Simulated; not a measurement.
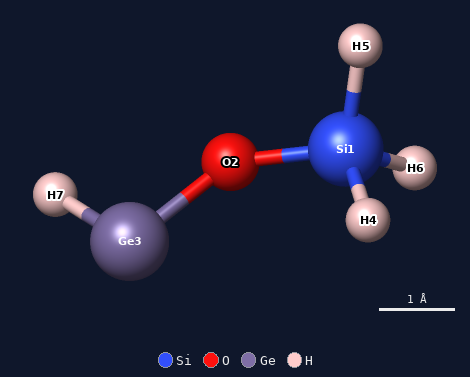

The structure as given in the input (ball-and-stick view, seen at a tilt; atoms are numbered from 1 in the order of the input). Sticks mark near contacts.

# GeSiH4O: single-point calculation

- system: GeSiH4O, multiplicity 3, SMILES [SiH3][O][GeH]
- method: CCSD(T)/def2-SVP, UHF

The geometry is that of the parent species in another charge or spin state. The geometry comes from this level: PBE0-D4/def2-TZVP.

The input
```yaml
crystal:
  periodic: [false, false, false]
  atoms:
    - {symbol: Si, position_ang: [-0.741700, 0.650900, -0.296500]}
    - {symbol: O, position_ang: [0.533500, -0.139300, 0.373700]}
    - {symbol: Ge, position_ang: [1.261400, -1.756200, 0.134200]}
    - {symbol: H, position_ang: [-1.409200, -0.197600, -1.323800]}
    - {symbol: H, position_ang: [-0.260900, 1.901300, -0.937500]}
    - {symbol: H, position_ang: [-1.722500, 0.988100, 0.766400]}
    - {symbol: H, position_ang: [2.400800, -1.515100, 1.238000]}
basis:
  gaussian:
    orbitals: def2-SVP
accuracy: high
scf:
  omitted_lower_state_checks: [cluster_reference, increment]
correlation:
  method: ccsd_t
  frozen_orbitals: {Ge: 9, H: 0, O: 1, Si: 5}
magnetization:
  spin_polarized: true
  initial_magnetization: 2
```

Machine: 1 thread of Arm Neoverse V2, 24 GiB of memory available, shared host.

Command:
```bash
dft run run.yaml --threads 1 --pin off --max-ram 3480MiB --events-out events.jsonl --progress --plain --runs-dir runs
```

The program's output
```
Functional definition: HF
  name "HF"
  exchange = exact_x
  correlation = 0
these checks for a lower state are left out or cut short: cluster_reference, increment
1725 factors; integrals over basis functions are off by at most 4.2e-9 eV
mean field evaluation 1: about -66421.3906 eV, gradient 2.4e1 eV
mean field evaluation 2: about -66421.4508 eV, gradient 2.4e1 eV
mean field evaluation 4: about -66424.2390 eV, gradient 2.7e0 eV
mean field evaluation 8: about -66424.3456 eV, gradient 4.1e-1 eV
mean field evaluation 16: about -66424.3527 eV, gradient 1.3e-6 eV
mean field -66424.35274062 eV, -2441.0499391742 hartree, gradient 3.3e-8 eV, S^2 2.013022; 0 other end points of the search recorded, 0 dependent functions left out
15 core orbitals not correlated: weight in the atoms' cores, before any rotation towards them, 1.000 or more for the frozen orbitals, at most 0.000 for the correlated occupied ones
reference -66424.35274062 eV, -2441.0499391742 hartree; 15, 13 occupied and 54, 56 virtual orbitals, 1725 factors
second order -13.07412198 eV of doubles, -0.00000000 eV of singles
cycle   1  -13.18035695 eV  change   -1.1e-1 eV  update   1.1e-1
cycle   2  -13.66486708 eV  change   -4.8e-1 eV  update   3.6e-2
cycle   3  -13.79744979 eV  change   -1.3e-1 eV  update   2.3e-2
cycle   4  -13.78773633 eV  change    9.7e-3 eV  update   8.3e-3
cycle   5  -13.78948799 eV  change   -1.8e-3 eV  update   5.0e-3
cycle   6  -13.79112001 eV  change   -1.6e-3 eV  update   2.0e-3
cycle   7  -13.79095738 eV  change    1.6e-4 eV  update   9.7e-4
cycle   8  -13.79133559 eV  change   -3.8e-4 eV  update   3.2e-4
cycle   9  -13.79136984 eV  change   -3.4e-5 eV  update   1.3e-4
cycle  10  -13.79131246 eV  change    5.7e-5 eV  update   4.3e-5
cycle  11  -13.79133671 eV  change   -2.4e-5 eV  update   1.9e-5
cycle  12  -13.79133648 eV  change    2.3e-7 eV  update   6.5e-6
cycle  13  -13.79134133 eV  change   -4.9e-6 eV  update   2.8e-6
cycle  14  -13.79134185 eV  change   -5.2e-7 eV  update   1.2e-6
cycle  15  -13.79134081 eV  change    1.0e-6 eV  update   5.0e-7
cycle  16  -13.79134072 eV  change    8.8e-8 eV  update   2.9e-7
cycle  17  -13.79134072 eV  change    1.1e-9 eV  update   1.5e-7
cycle  18  -13.79134069 eV  change    2.6e-8 eV  update   7.5e-8
cycle  19  -13.79134070 eV  change   -7.6e-9 eV  update   3.6e-8
cycle  20  -13.79134077 eV  change   -6.7e-8 eV  update   9.0e-8
cycle  21  -13.79134080 eV  change   -3.6e-8 eV  update   2.8e-8
cycle  22  -13.79134081 eV  change   -2.7e-9 eV  update   8.7e-9
cycle  23  -13.79134081 eV  change   -2.7e-9 eV  update   3.4e-9
perturbative correction -0.36535317 eV, -0.0134264814 hartree
Total energy: -66438.50943460 eV, -2441.5701880823 hartree
Checks for a lower state left out: cluster_reference, increment
```

Results in brief

```json
{"quantity": "outcome", "value": "converged"}
{"quantity": "total energy", "value": "−2441.570188 hartree"}
{"quantity": "SCF energy", "value": "−2441.049939 hartree"}
{"quantity": "MP2 energy", "value": "−2441.530404 hartree"}
{"quantity": "CCSD energy", "value": "−2441.556762 hartree"}
{"quantity": "correlation energy", "value": "−0.520249 hartree"}
{"quantity": "(T) correction", "value": "−0.013426 hartree"}
{"quantity": "basis functions", "value": "84"}
{"quantity": "T1 diagnostic", "value": "0.017"}
{"quantity": "⟨S²⟩", "value": "2.013"}
{"quantity": "SCF solution under orbital rotations", "value": "stable"}
{"quantity": "wall time", "value": "62 s"}
{"quantity": "peak memory", "value": "0.71 GiB"}
```
